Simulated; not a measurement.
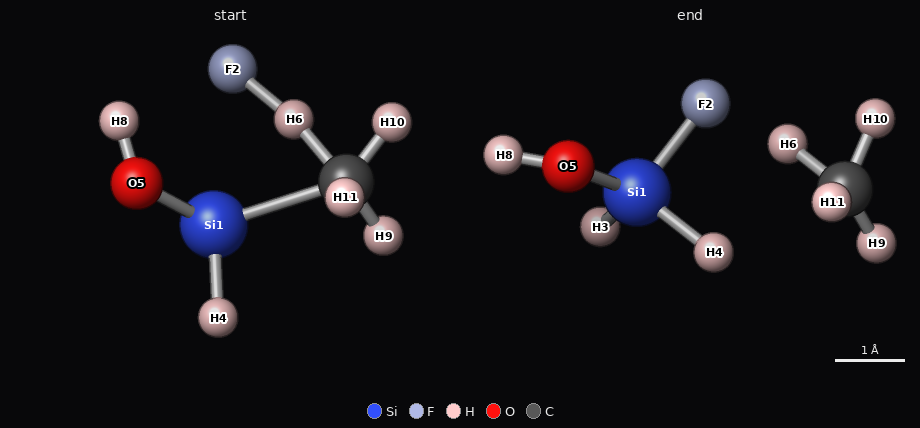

The structure of CH₇FOSi (charge +1) before (left) and after (right) a saddle-point search, at one scale.

A ball-and-stick model, seen face on.

Method: RKS PBE0-D4/def2-SVP.

The input:
```yaml
crystal:
  periodic: [false, false, false]
  atoms:
    - {symbol: Si, position_ang: [-0.765000, 0.246300, -0.580100]}
    - {symbol: F, position_ang: [1.541800, 0.605800, -0.872300]}
    - {symbol: H, position_ang: [-0.509300, -0.225800, -1.923000]}
    - {symbol: H, position_ang: [-2.109500, -0.064100, -0.105800]}
    - {symbol: O, position_ang: [-0.718100, 1.814000, -0.232100]}
    - {symbol: H, position_ang: [1.036100, -0.177800, -0.008100]}
    - {symbol: C, position_ang: [0.323500, -0.916200, 0.801300]}
    - {symbol: H, position_ang: [0.077300, 2.305300, -0.437100]}
    - {symbol: H, position_ang: [-0.154200, -1.866900, 0.582400]}
    - {symbol: H, position_ang: [1.359900, -1.198700, 1.046200]}
    - {symbol: H, position_ang: [-0.082500, -0.521900, 1.728600]}
basis:
  gaussian: {orbitals: def2-SVP}
total_charge: 1
hamiltonian: {xc: pbe0, dispersion: d4}
saddle:
  max_steps: 30
  mode_guess:
    - [-0.1647, -0.1803, 0.1935]
    - [0.2902, -0.2142, 0.3073]
    - [-0.0266, 0.0387, 0.0736]
    - [-0.2240, -0.0161, 0.0168]
    - [0.0355, -0.1223, -0.0134]
    - [0.4241, 0.3854, -0.3837]
    - [-0.1644, 0.0764, -0.1008]
    - [0.0120, -0.0801, 0.0109]
    - [-0.0472, -0.0429, 0.0652]
    - [-0.0974, 0.1731, -0.1699]
    - [-0.0375, -0.0177, 0.0006]
```

Command:
```bash
dft run in.yaml --threads 4 --pin off --events-out ev --progress --plain --max-ram 9574MiB
```

Q: Describe what moved and what it gained.

A: The run was cut off at its time limit before the relaxation converged, so the last structure is only a point on the way. The input was poor on purpose: wrong charge. The largest move after the best rigid fit is that of H8, 1.22 Å. By element the largest moves are H 1.22 Å, Si 0.76 Å, C 0.60 Å, F 0.54 Å, O 0.49 Å. Near-neighbour distances that change, for instance: Si1–C7 2.108 → 3.199 Å, Si1–F2 2.353 → 1.672 Å, Si1–H6 1.937 → 2.347 Å, F2–H6 1.271 → 1.493 Å. New bonds form: Si1–F2 (2.35 → 1.67 Å). Bonds break: Si1–C7 (2.11 → 3.20 Å). Bond angles that change, for instance: H6–C7–H9 127.5° → 114.1°, H9–C7–H10 103.5° → 113.7°, H9–C7–H11 109.0° → 118.5°. Among other motions, groups turn about Si1–O5 by about 35°. The energy falls by 237.4 kJ/mol in 18 geometry steps. The largest force component goes from 1.4 to 0.22 eV/Å.

The run behind this (11 atoms in its input) was stopped at its time limit after 2.5 min of wall time on 4 threads of AMD EPYC. The host was shared with other jobs. The program was a development build.
